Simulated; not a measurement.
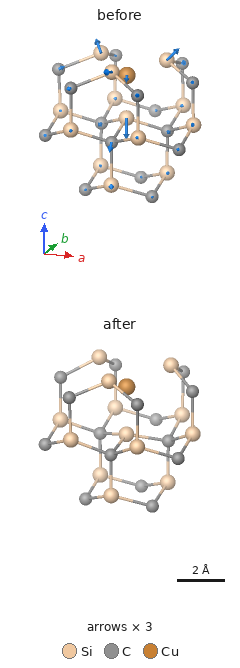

The structure of a defect cell of composition Si₄₈C₄₇Cu before (top) and after (bottom) a relaxation, at one scale. The blue arrows give the displacements, magnified 3 times.

The picture is a ball-and-stick view of the atoms within 4.2 Å of the atom that moves most (axes of the cell of the calculation (origin shifted)), seen slightly off an axis.

The atoms of the start lie slightly off their symmetric places, so part of the fall in energy undoes that.

All numbers below come from DFT, PBEsol, PAW, plane waves. Set-up: plane-wave cutoff 420 eV; k-point mesh 1 × 1 × 1; mesh shifted by (0.25, 0.25, 0.25); collinear spin; atoms relaxed in a fixed cell; force threshold 0.03 eV/Å; at most 80 steps.

> What changed between the two?

The energy falls by 4.947 eV per cell of the calculation in 8 geometry steps. The largest force component goes from 7.3 to 0.017 eV/Å. A Si atom moves most: 0.31 Å roughly along [0 −1 −3]. By element the largest moves are Si 0.31 Å, C 0.16 Å, Cu 0.11 Å. The cell doesn't change. Among the contacts that change: Si–Si 3.078 → 3.604 Å, Si–Si 3.074 → 3.566 Å, Si–Si 3.063 → 3.490 Å, Si–Si 3.098 → 3.458 Å. Bond angles that change, for instance: C–Si–C 109.4° → 117.6°, Si–C–Si 109.6° → 101.5°, Si–C–Si 108.5° → 102.2°.

Cost: the PBEsol relaxation behind this (96 atoms in its input) took 21 s of wall time on one NVIDIA GB300 GPU, with 8 threads of Arm Neoverse V2. The command was `dft run in.yaml --threads 8 --pin off --max-ram 118750MiB --runs-dir r --events-out ev --progress --plain --backend cuda --devices 0,`. The host was shared, and the program was a development build.
